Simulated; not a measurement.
# C3H11GeNO3 (SMILES C[O][Ge]([NH2])([O]C)[O]C): what the fields show

Input file:

```
crystal:
  periodic: [false, false, false]
  atoms:
    - {symbol: C, position_ang: [-0.550296, -1.390623, 1.762362]}
    - {symbol: O, position_ang: [-1.054601, -0.732682, 0.619177]}
    - {symbol: Ge, position_ang: [0.044456, 0.235646, -0.366321]}
    - {symbol: N, position_ang: [-0.981503, 0.726024, -1.773442]}
    - {symbol: O, position_ang: [0.776152, 1.534539, 0.572566]}
    - {symbol: C, position_ang: [-0.069347, 2.470334, 1.202477]}
    - {symbol: O, position_ang: [1.467459, -0.666378, -0.854783]}
    - {symbol: C, position_ang: [1.310250, -1.762896, -1.731496]}
    - {symbol: H, position_ang: [0.253862, -2.090969, 1.510214]}
    - {symbol: H, position_ang: [-0.165085, -0.682848, 2.505419]}
    - {symbol: H, position_ang: [-1.370648, -1.952923, 2.213223]}
    - {symbol: H, position_ang: [-1.974144, 0.708668, -1.592971]}
    - {symbol: H, position_ang: [-0.719812, 1.577380, -2.246396]}
    - {symbol: H, position_ang: [0.562735, 3.219420, 1.684039]}
    - {symbol: H, position_ang: [-0.699737, 2.005164, 1.969906]}
    - {symbol: H, position_ang: [-0.725249, 2.984431, 0.488216]}
    - {symbol: H, position_ang: [2.304816, -2.062701, -2.068054]}
    - {symbol: H, position_ang: [0.706172, -1.505691, -2.608315]}
    - {symbol: H, position_ang: [0.842922, -2.618296, -1.229420]}
basis:
  gaussian: {orbitals: def2-TZVPP}
hamiltonian: {xc: pbe0, dispersion: d4}
output: {orbitals: {seedname: orbitals}}
```

Command:

```sh
dft run in.yaml --threads 4 --pin off --events-out ev --progress --plain --max-ram 66560MiB --backend cuda --devices 0, --max-vram 37GiB
```

Geometry: PBE0-D4/def2-TZVP.

Method: RKS PBE0-D4/def2-TZVPP.

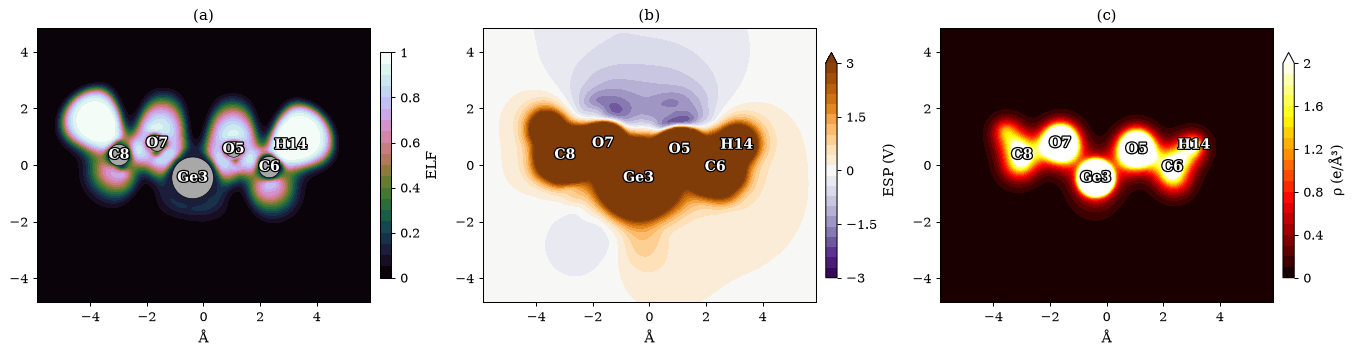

Figure 1. (a) electron localisation function; (b) molecular electrostatic potential; (c) total electron density on the plane of atoms O5, Ge3 and O7. Grey discs cover the atomic cores in the ELF map.

Read the bonding off the picture.

Answer.
- The section cuts through Ge, O, C and H sites.
- C–O (1.41 Å): ρ at the midpoint is about 2 e/Å³, with its minimum of 1.7 e/Å³ about 0.5 Å from C; the ELF peaks at about 0.85 between the atoms; a shared but strongly polarised pair.
- Ge–O (1.75 Å): the density is about 1.1 e/Å³ at the midpoint; the ELF peaks at about 0.85 in the valence shell of O, 0.6 Å from its nucleus, and is about 0.30 at the midpoint.
- C–H (1.09 Å): ρ is about 2.1 e/Å³ halfway; the ELF climbs to about 1 towards the hydrogen, as it does in any bond to H: an ordinary covalent bond to hydrogen.
- The ELF also peaks beside O5 and O7, away from the bonds: lone-pair regions.
- In this plane, outside the dense part of the molecule, the potential is most negative (−2.0 V) near O7.

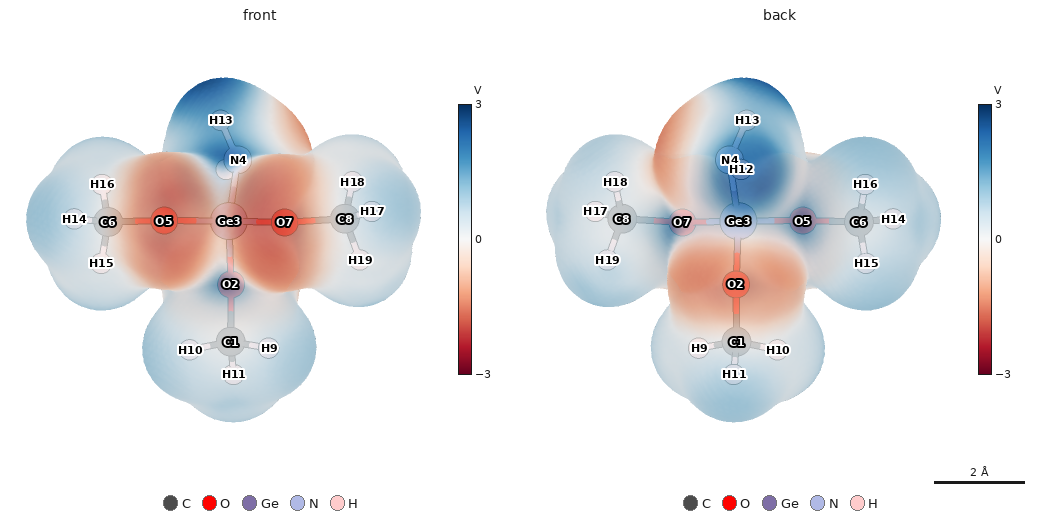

Figure 2. The electrostatic potential painted on the density surface at 0.004 e/bohr³, seen from the front and from behind; red is negative and blue positive.

Where is the surface potential most negative and most positive?

Answer. The most negative region (about −1.8 V) lies over O5 and O7, the most positive (about +2.5 V) over H12 and H13.

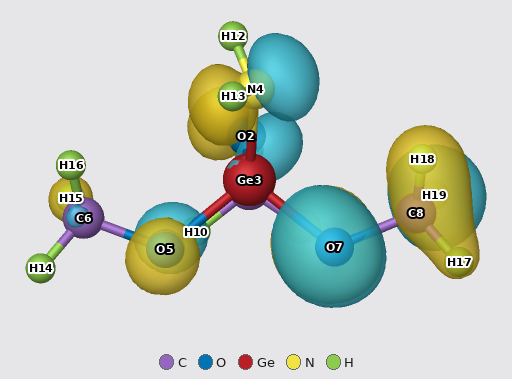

Figure 3. The HOMO−1 at ±0.1 Å⁻³ᐟ² (yellow and cyan are the two phases), seen from one side.

Describe this orbital and give its energy.

Answer. It lies mainly on O7 (about 45 %), C8 (about 10 %), N4 (about 10 %), H19 (about 5 %), O2 (about 5 %) and Ge3 (about 5 %). Its energy is −7.91 eV.

The PBE0-D4/def2-TZVPP single point behind this (19 atoms in its input) took 7.5 s on one NVIDIA H100 GPU, with 4 threads of AMD EPYC 7R13. The host and GPU were shared, so the time is rough. The program was a development build.
